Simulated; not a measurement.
H$_{3}$O···CO$_{2}$ (SMILES [OH3+].O=C=O) (charge +1)

The calculation's input:

```
crystal:
  periodic: [false, false, false]
  atoms:
    - {symbol: O, position_ang: [0.145610, 0.058834, -1.544882]}
    - {symbol: H, position_ang: [-0.636695, 0.385329, -2.022429]}
    - {symbol: H, position_ang: [0.505727, -0.745192, -1.957811]}
    - {symbol: H, position_ang: [-0.000515, -0.030900, -0.531359]}
    - {symbol: O, position_ang: [0.225153, 0.405146, 3.106708]}
    - {symbol: C, position_ang: [0.002455, 0.118384, 2.027570]}
    - {symbol: O, position_ang: [-0.241737, -0.191602, 0.922203]}
basis:
  gaussian: {orbitals: "def2-TZVPPD.json"}
total_charge: 1
hamiltonian: {xc: pbe0, dispersion: d4}
output: {orbitals: {seedname: orbitals}}
```

Run with:

```sh
dft run in.yaml --threads 4 --pin off --events-out ev --progress --plain --max-ram 9574MiB
```

Geometry: PBE0-D4/def2-TZVP.

Computed with an electronic-structure code, RKS PBE0-D4/def2-TZVPPD.

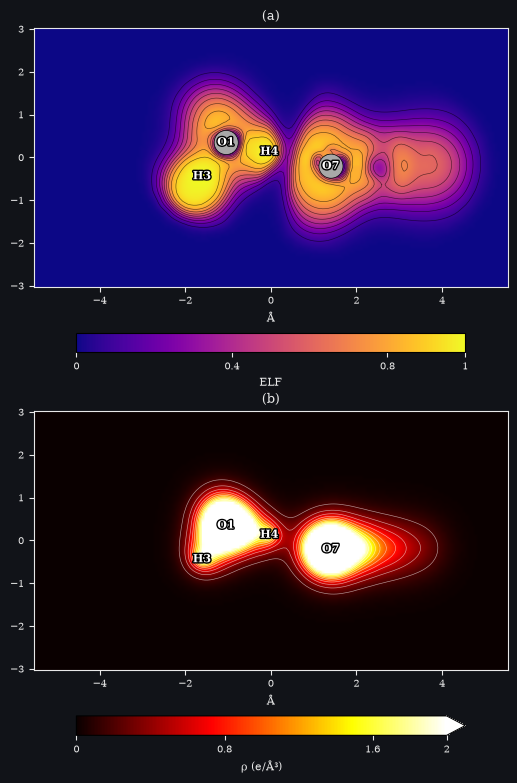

Figure 1. (a) ELF; (b) electron density on the plane of atoms H3, O1 and H4. Grey discs cover the atomic cores in the ELF map.

Interpret the plot.

Answer.
- The plane passes through O and H nuclei.
- O7···H4 (1.48 Å): the density falls to about 0.47 e/Å³ on the way; the ELF dips to about 0.30 between them (by its geometry a hydrogen bond between the two molecules, with no shared pair).
- O–H (0.97 Å): ρ is about 3.9 e/Å³ halfway; the ELF climbs to about 1 towards the hydrogen, as it does in any bond to H (an ordinary covalent bond to hydrogen).
- The ELF also peaks beside O7, away from the bonds: lone-pair regions.

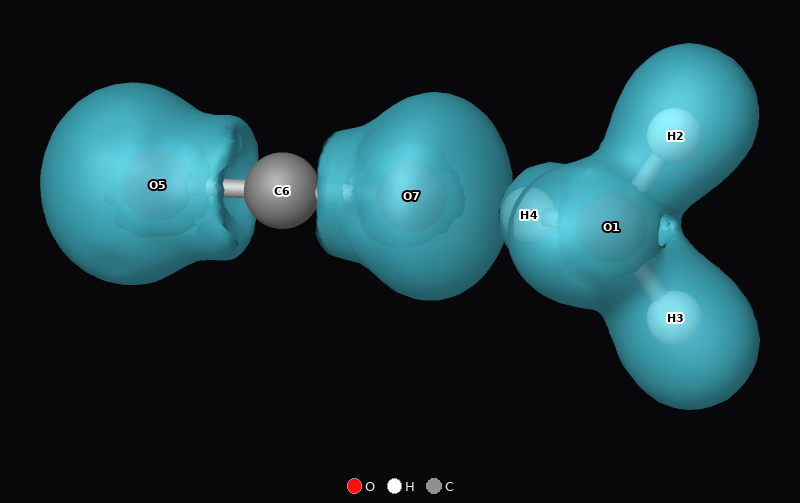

Figure 2. Isosurface of the ELF at 0.75 (cyan), seen at a tilt. Only the valence region is drawn (cores and ρ < 0.01 e/Å³ removed).

Identify the bonds, lone pairs and shells in this picture.

Answer. At this value the surface marks out two regions on O in which the atom's valence shell and bonds are merged and one joined region spread over several atoms (H, O), in which their bonds and any lone pairs are merged. Along the contacts the grid gives the following. C–O (1.14 Å): the ELF peaks at about 0.80 between the atoms; a multiple bond.

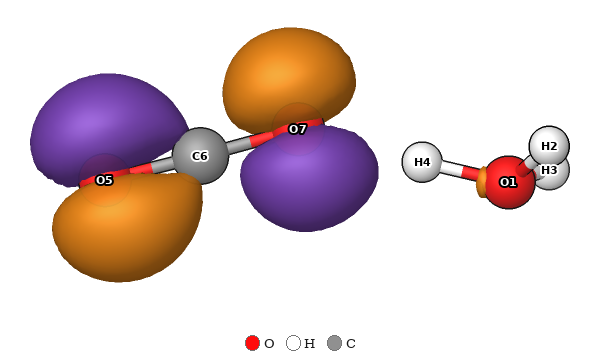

Figure 3. The HOMO−1 at ±0.15 Å⁻³ᐟ² (orange and purple are the two phases), seen from one side.

Describe this orbital and give its energy.

Answer. By Hirshfeld shares it lies mainly on O5 (about 45 %), O7 (about 40 %) and C6 (about 10 %); largely a combination of lone pairs on O5 and O7. Its energy is −15.99 eV.

Time and hardware: the PBE0-D4/def2-TZVPPD run behind this (7 atoms in its input) took 1.3 s of wall time on 4 threads of Arm Neoverse V1. The host was shared with other jobs. The program was a development build.
